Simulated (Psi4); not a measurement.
**Excited-state calculation of SiPH5**

- system: SiPH5, SMILES [SiH3]P
- method: TDDFT (BHLYP)/def2-SVP, RKS (Psi4 1.11)

The geometry comes from this level: GFN2-xTB.

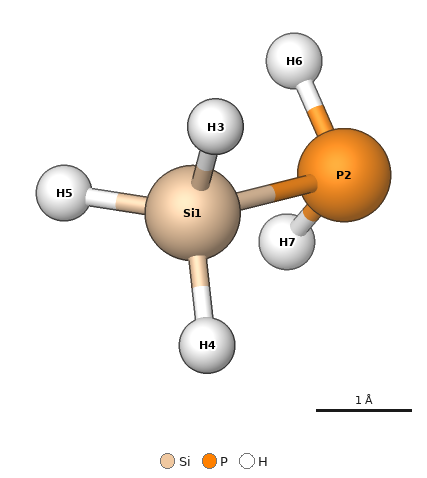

Figure 1. The structure as given in the input (ball-and-stick view, seen at a tilt; atoms are numbered from 1 in the order of the input).

Input file (calc.py)
```python
import psi4

psi4.set_memory(1600000000)
psi4.set_num_threads(1)
psi4.set_output_file('output.dat', False)

geom = psi4.geometry("""
Si    -1.21099319    -0.68323048    -0.74818037
P      2.00558523    -0.01723430     1.90423922
H     -3.44969504    -1.13939147     0.80566584
H     -0.56487693    -2.91836075    -2.23862626
H     -1.68282001     1.45302931    -2.44466310
H      1.25606316     2.38150845     2.62127690
H      3.64671789     0.92367923     0.10026887
units au
symmetry c1
""")

psi4.set_options(dict(basis='def2-SVP', puream=True, scf_type='pk', dft_radial_points=99, dft_spherical_points=590, save_jk=True))

from psi4.driver.procrouting.response.scf_response import tdscf_excitations
energy_value, wavefunction = psi4.energy("bhhlyp", molecule=geom, return_wfn=True)
states = tdscf_excitations(wavefunction, states=5, tda=False)
for k, s in enumerate(states, 1):
    print(f"root {k}: {s['EXCITATION ENERGY'] * 27.211386:.4f} eV  f = {s['OSCILLATOR STRENGTH (LEN)']:.4f}  {s['SYMMETRY']}")
print('E =', round(energy_value, 9))
```

Run on 1 thread of Intel Xeon @ 2.50GHz (Skylake/Cascade Lake), 189 GiB of memory available, shared host.

Launched with:
```bash
python calc.py
```

What the program printed
```
Psi4 1.11 release

   => Loading Basis Set <=

    Name: DEF2-SVP
    Role: ORBITAL
    Keyword: BASIS

         ---------------------------------------------------------
                                   SCF
                              RKS Reference
                        1 Threads,   1525 MiB Core
         ---------------------------------------------------------

  ==> Geometry <==

    Molecular point group: c1
    Full point group: C1

    Geometry (in Bohr), charge = 0, multiplicity = 1:

       Center              X                  Y                   Z               Mass
    ------------   -----------------  -----------------  -----------------  -----------------
         SI          -1.639808679540    -0.387205956273    -1.324593066289    27.976926534650
         P            1.576769740460     0.278790223727     1.327826523711    30.973761998420
         H           -3.878510529540    -0.843366946273     0.229253143711     1.007825032230
         H           -0.993692419540    -2.622336226273    -2.815038956289     1.007825032230
         H           -2.111635499540     1.749053833727    -3.021075796289     1.007825032230
         H            0.827247670460     2.677532973727     2.044864203711     1.007825032230
         H            3.217902400460     1.219703753727    -0.476143826289     1.007825032230

  Running in c1 symmetry.

  Rotational constants: A =      1.77877  B =      0.18941  C =      0.18859 [cm^-1]
  Rotational constants: A =  53326.18155  B =   5678.24733  C =   5653.68885 [MHz]
  Nuclear repulsion =   91.502975548906178

  Charge       = 0
  Multiplicity = 1
  Electrons    = 34
  Nalpha       = 17
  Nbeta        = 17

  ==> Algorithm <==

  SCF Algorithm Type is PK.
  DIIS enabled.
  MOM disabled.
  Fractional occupation disabled.
  Guess Type is SAD.
  Energy threshold   = 1.00e-06
  Density threshold  = 1.00e-06
  Integral threshold = 1.00e-12

  ==> Primary Basis <==

  Basis Set: DEF2-SVP
    Blend: DEF2-SVP
    Number of shells: 31
    Number of basis functions: 61
    Number of Cartesian functions: 63
    Spherical Harmonics?: true
    Max angular momentum: 2

  ==> DFT Potential <==

   => LibXC <=

    Version 7.1.2

   => Composite Functional: BHANDHLYP <=

    BHandHLYP Hyb-GGA Exchange-Correlation Functional

    Defined through Gaussian implementation.

    Deriv               =              1
    GGA                 =           TRUE
    Meta                =          FALSE

    Exchange Hybrid     =           TRUE
    MP2 Hybrid          =          FALSE

   => Exchange Functionals <=

    0.5000         Becke 88

   => Exact (HF) Exchange <=

    0.5000               HF

   => Correlation Functionals <=

    1.0000   Lee, Yang & Parr

   => LibXC Density Thresholds  <==

    XC_HYB_GGA_XC_BHANDHLYP:  1.00E-15

   => Molecular Quadrature <=

    Radial Scheme          =       TREUTLER
    Pruning Scheme         =           NONE
    Nuclear Scheme         =       TREUTLER

    Blocking Scheme        =         OCTREE
    BS radius alpha        =              1
    Pruning alpha          =              1
    Radial Points          =             99
    Spherical Points       =            590
    Total Points           =         388725
    Total Blocks           =           2828
    Max Points             =            256
    Max Functions          =             60
    Weights Tolerance      =       1.00E-15

  ==> Integral Setup <==

  Using in-core PK algorithm.
   Calculation information:
      Number of atoms:                   7
      Number of AO shells:              31
      Number of primitives:             61
      Number of atomic orbitals:        63
      Number of basis functions:        61

      Integral cutoff                 1.00e-12
      Number of threads:                 1

  Performing in-core PK
  Using 3577772 doubles for integral storage.
  We computed 119074 shell quartets total.
  Whereas there are 123256 unique shell quartets.

  ==> DiskJK: Disk-Based J/K Matrices <==

    J tasked:                  Yes
    K tasked:                  Yes
    wK tasked:                  No
    Memory [MiB]:              558
    Schwarz Cutoff:          1E-12

  Cached 100.0% of DFT collocation blocks in 0.572 [GiB].

  Minimum eigenvalue in the overlap matrix is 7.4865448438E-03.
  Reciprocal condition number of the overlap matrix is 1.6459685283E-03.
    Using symmetric orthogonalization.

  ==> Pre-Iterations <==

  SCF Guess: Superposition of Atomic Densities via on-the-fly atomic UHF (no occupation information).

   -------------------------
    Irrep   Nso     Nmo
   -------------------------
     A         61      61
   -------------------------
    Total      61      61
   -------------------------

  ==> Iterations <==

                        Total Energy        Delta E     RMS |[F,P]|

   @RKS iter SAD:  -633.25653717454020   -6.33257e+02   0.00000e+00
   @RKS iter   1:  -633.60366122050380   -3.47124e-01   3.12128e-03 DIIS/ADIIS
   @RKS iter   2:  -633.62590301722707   -2.22418e-02   1.61353e-03 DIIS/ADIIS
   @RKS iter   3:  -633.63212796456276   -6.22495e-03   1.63982e-04 DIIS/ADIIS
   @RKS iter   4:  -633.63223462279041   -1.06658e-04   4.75009e-05 DIIS
   @RKS iter   5:  -633.63224279050337   -8.16771e-06   5.27648e-06 DIIS
   @RKS iter   6:  -633.63224288524339   -9.47400e-08   1.78245e-06 DIIS
   @RKS iter   7:  -633.63224289539858   -1.01552e-08   2.88229e-07 DIIS
  Energy and wave function converged.

  ==> Post-Iterations <==

   Electrons on quadrature grid:
      Ntotal   =   34.0000001157 ; deviation = 1.157e-07

    Orbital Energies [Eh]
    ---------------------

    Doubly Occupied:

       1A    -78.141210     2A    -67.131446     3A     -6.903984
       4A     -5.614652     5A     -4.968887     6A     -4.968151
       7A     -4.965653     8A     -3.881604     9A     -3.880815
      10A     -3.880745    11A     -0.742814    12A     -0.605743
      13A     -0.460804    14A     -0.427274    15A     -0.410280
      16A     -0.382185    17A     -0.309492

    Virtual:

      18A      0.069258    19A      0.078098    20A      0.079253
      21A      0.099214    22A      0.107835    23A      0.145985
      24A      0.280204    25A      0.333547    26A      0.340362
      27A      0.359059    28A      0.397048    29A      0.430069
      30A      0.436787    31A      0.449173    32A      0.550383
      33A      0.584471    34A      0.590480    35A      0.592850
      36A      0.652972    37A      0.697777    38A      0.719968
      39A      0.781846    40A      0.791344    41A      0.834352
      42A      0.865829    43A      0.996513    44A      1.007431
      45A      1.090216    46A      1.149888    47A      1.454979
      48A      1.566991    49A      1.601190    50A      1.605635
      51A      1.614522    52A      1.739047    53A      1.773439
      54A      1.804635    55A      1.848789    56A      1.853030
      57A      2.096755    58A      2.288545    59A      2.298019
      60A      2.301254    61A      2.341969

    Final Occupation by Irrep:
              A
    DOCC [    17 ]
    NA   [    17 ]
    NB   [    17 ]

  @RKS Final Energy:  -633.63224289539858

   => Energetics <=

    Nuclear Repulsion Energy =             91.5029755489061785
    One-Electron Energy =               -1057.9991787887279315
    Two-Electron Energy =                 356.5197642911907678
    DFT Exchange-Correlation Energy =     -23.6558039467675556
    Empirical Dispersion Energy =           0.0000000000000000
    VV10 Nonlocal Energy =                  0.0000000000000000
    Total Energy =                       -633.6322428953985764

Computation Completed

Properties will be evaluated at   0.000000,   0.000000,   0.000000 [a0]

Properties computed using the SCF density matrix

 Multipole Moments:

 ------------------------------------------------------------------------------------
     Multipole            Electronic (a.u.)      Nuclear  (a.u.)        Total (a.u.)
 ------------------------------------------------------------------------------------

 L = 1.  Multiply by 2.5417464519 to convert [e a0] to [Debye]
 Dipole X            :          2.1427179           -2.2444638           -0.1017459
 Dipole Y            :         -0.7095053            0.9415574            0.2320520
 Dipole Z            :          2.4354382           -2.6650463           -0.2296081
 Magnitude           :                                                    0.3419360

 ------------------------------------------------------------------------------------

	total time  =         11 seconds =       0.18 minutes

******************************************************************************************
**********                               WARNING                                **********
**********       The names of excited state variables changed between 1.5       **********
**********     and 1.6. For a quick solution, remove the symmetry specifier     **********
**********   from the variable name. For full details, see 'Notes on Psivars'   **********
**********                        in the documentation.                         **********
******************************************************************************************

         ---------------------------------------------------------
                         TDSCF excitation energies
         ---------------------------------------------------------

  ==> Options <==

     Residual threshold  : 1.0000e-04
     Initial guess       : denominators
     Reference           : RHF
     Solver type         : RPA (Hamiltonian)

  ==> Requested Excitations <==

      5 singlet states with A symmetry

  ==> Seeking the lowest 5 singlet states with A symmetry

                        Generalized Hamiltonian Solver

  ==> Options <==

    Max number of iterations        = 60
    Eigenvector tolerance           = 1.0000e-04
    Max number of expansion vectors = 1000

  => Iterations <=
                              Max[D[value]]     Max[|R|]   # vectors
  HamiltonianSolver iter   1:   3.19903e-01  1.79351e-01     20
  HamiltonianSolver iter   2:   1.19726e-02  4.99838e-02     30
  HamiltonianSolver iter   3:   5.62498e-04  1.15867e-02     40
  HamiltonianSolver iter   4:   2.31868e-05  3.07795e-03     50
  HamiltonianSolver iter   5:   7.91394e-07  7.52267e-04     60
  HamiltonianSolver iter   6:   4.69380e-08  1.63453e-04     70
  HamiltonianSolver iter   7:   2.64915e-09  6.41954e-05     74      Converged

******************************************************************************************
**********                               WARNING                                **********
**********  Length-gauge rotatory strengths are **NOT** gauge-origin invariant  **********
******************************************************************************************

                                    Excitation Energy         Total Energy        Oscillator Strength             Rotatory Strength
     #   Sym: GS->ES (Trans)        au              eV              au          au (length)    au (velocity)    au (length)    au (velocity)
    ---- -------------------- --------------- --------------- --------------- --------------- --------------- --------------- ---------------
     1        A->A (1 A)       0.26484         7.20662        -633.36740       0.0216          0.0349         -0.0013         -0.0017
     2        A->A (1 A)       0.28091         7.64387        -633.35134       0.0590          0.0735          0.0016          0.0019
     3        A->A (1 A)       0.29084         7.91408        -633.34141       0.2682          0.2663          0.0002          0.0003
     4        A->A (1 A)       0.30732         8.36267        -633.32492       0.0123          0.0148         -0.0028         -0.0035
     5        A->A (1 A)       0.31486         8.56773        -633.31738       0.0263          0.0407          0.0018          0.0026

Contributing excitations and de-excitations
Only contributions with abs(coeff) > 1.00e-01 will be printed:

Excited State    1 (1 A):   0.26484 au   172.04 nm f = 0.0216
  Sums of squares: Xssq =  1.002047e+00; Yssq =  2.046587e-03; Xssq - Yssq =  1.000000e+00
     16a  ->  19a    -0.120374 ( 1.449%)
     17a  ->  19a    -0.966929 (93.495%)
     17a  ->  20a     0.140151 ( 1.964%)
     17a  ->  21a     0.148635 ( 2.209%)

Excited State    2 (1 A):   0.28091 au   162.20 nm f = 0.0590
  Sums of squares: Xssq =  1.000987e+00; Yssq =  9.873076e-04; Xssq - Yssq =  1.000000e+00
     17a  ->  18a    -0.761101 (57.928%)
     17a  ->  20a     0.618972 (38.313%)
     17a  ->  23a    -0.133408 ( 1.780%)

Excited State    3 (1 A):   0.29084 au   156.66 nm f = 0.2682
  Sums of squares: Xssq =  1.005023e+00; Yssq =  5.022560e-03; Xssq - Yssq =  1.000000e+00
     16a  ->  18a    -0.166705 ( 2.779%)
     16a  ->  22a    -0.191773 ( 3.678%)
     17a  ->  18a     0.577851 (33.391%)
     17a  ->  19a     0.110875 ( 1.229%)
     17a  ->  20a     0.713578 (50.919%)
     17a  ->  22a     0.233754 ( 5.464%)

Excited State    4 (1 A):   0.30732 au   148.26 nm f = 0.0123
  Sums of squares: Xssq =  1.001099e+00; Yssq =  1.098965e-03; Xssq - Yssq =  1.000000e+00
     16a  ->  19a     0.147357 ( 2.171%)
     16a  ->  21a    -0.105388 ( 1.111%)
     17a  ->  19a    -0.160149 ( 2.565%)
     17a  ->  21a    -0.961557 (92.459%)

Excited State    5 (1 A):   0.31486 au   144.71 nm f = 0.0263
  Sums of squares: Xssq =  1.001164e+00; Yssq =  1.164356e-03; Xssq - Yssq =  1.000000e+00
     16a  ->  22a     0.103781 ( 1.077%)
     17a  ->  18a    -0.119303 ( 1.423%)
     17a  ->  20a    -0.176701 ( 3.122%)
     17a  ->  22a     0.957622 (91.704%)

******************************************************************************************
**********                               WARNING                                **********
**********       The names of excited state variables changed between 1.5       **********
**********     and 1.6. For a quick solution, remove the symmetry specifier     **********
**********   from the variable name. For full details, see 'Notes on Psivars'   **********
**********                        in the documentation.                         **********
******************************************************************************************
```

Standard output
```
root 1: 7.2066 eV  f = 0.0216  A
root 2: 7.6439 eV  f = 0.0590  A
root 3: 7.9141 eV  f = 0.2682  A
root 4: 8.3627 eV  f = 0.0123  A
root 5: 8.5677 eV  f = 0.0263  A
E = -633.632242895
```

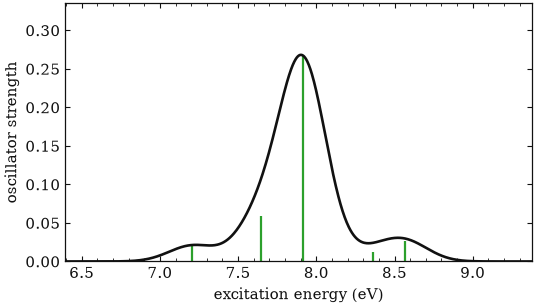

Figure 2. Computed excitations as sticks (degenerate states added up, dark ones marked on the axis), with a Gaussian envelope of 0.35 eV full width at half maximum, scaled to the tallest. Of the 5 states the lowest lies at 7.21 eV (f = 0.022); the strongest line is at 7.91 eV, or 157 nm (f = 0.268).

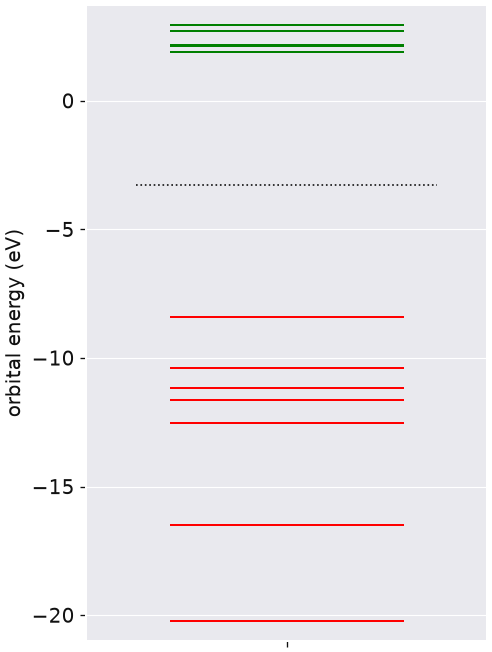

Figure 3. Orbital energies near the frontier; the dotted line parts filled from empty levels, and levels within 0.02 eV of each other stand side by side. Highest filled −8.42 eV, lowest empty 1.88 eV, 10.30 eV apart.

Summary

```json
{"quantity": "outcome", "value": "converged"}
{"quantity": "total energy", "value": "−633.632243 hartree"}
{"quantity": "basis functions", "value": "61"}
{"quantity": "HOMO", "value": "−8.42 eV"}
{"quantity": "LUMO", "value": "1.88 eV"}
{"quantity": "dipole moment", "value": "0.87 D"}
{"quantity": "lowest excitation", "value": "7.21 eV"}
{"quantity": "wall time", "value": "68 s"}
{"quantity": "peak memory", "value": "0.85 GiB"}
```
